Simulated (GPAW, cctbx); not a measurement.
# SnSb: does the functional change the density? PBE, LDA and SCAN

SnSb in the cubic space group F4̄3m, with a = 6.865 Å. The same cell was run with PBE, LDA and SCAN in GPAW, and the bars show how far three structure factors of the conventional cell lie from those by PBE. The geometry is the one relaxed with PBE. Core electrons are frozen as in free atoms, for SCAN as in those by PBE.

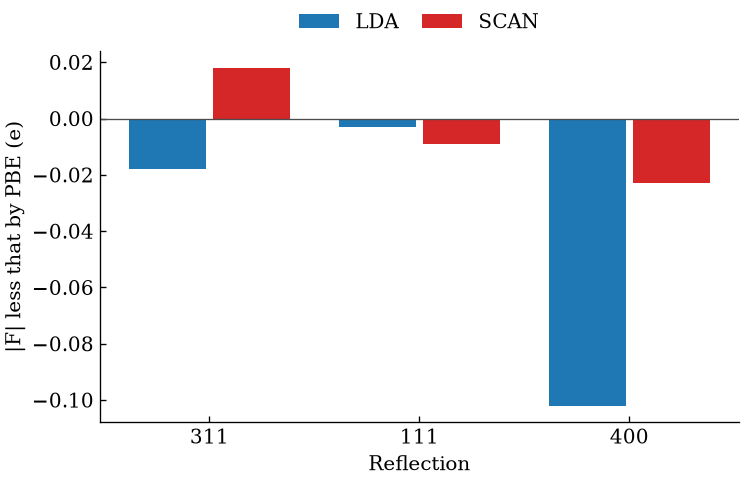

| functional | F(311) (e) | F(111) (e) | F(400) (e) |
| --- | --- | --- | --- |
| PBE | 215.815 | 256.199 | 284.125 |
| LDA | 215.797 | 256.196 | 284.023 |
| SCAN | 215.833 | 256.190 | 284.102 |

The largest difference is −0.102 e, by LDA on 400. For comparison, bonding itself changes |F| of 400 by −0.328 e with PBE, so the functional matters on that scale. The structure is taken as given: this run doesn't tell whether it is the form that the compound takes at room conditions.

Values given without a source come from calculations.

Measured cost of the runs behind these results (SnSb), on shared hosts:

| program | run | level | atoms | k-mesh | cutoff | hardware | runs | wall time |
| --- | --- | --- | --- | --- | --- | --- | --- | --- |
| GPAW | SCF and density | PBE | 2 | 6×6×6 | 450 eV | 4 MPI ranks of Arm Neoverse V1 | 1 | 6.2 s |
| GPAW | SCF and density | LDA | 2 | 6×6×6 | 450 eV | 4 MPI ranks of Arm Neoverse V1 | 1 | 5.9 s |
| cctbx | structure factors | – | – | – | – | 1 thread of Arm Neoverse V1 | 2 | 0.28 to 0.29 s each |
| GPAW | SCF and density | SCAN | 2 | 6×6×6 | 450 eV | 4 MPI ranks of Arm Neoverse V1 | 1 | 15 s |

Each time is that of one step. Some steps read the files of earlier runs, which need not all be listed here.
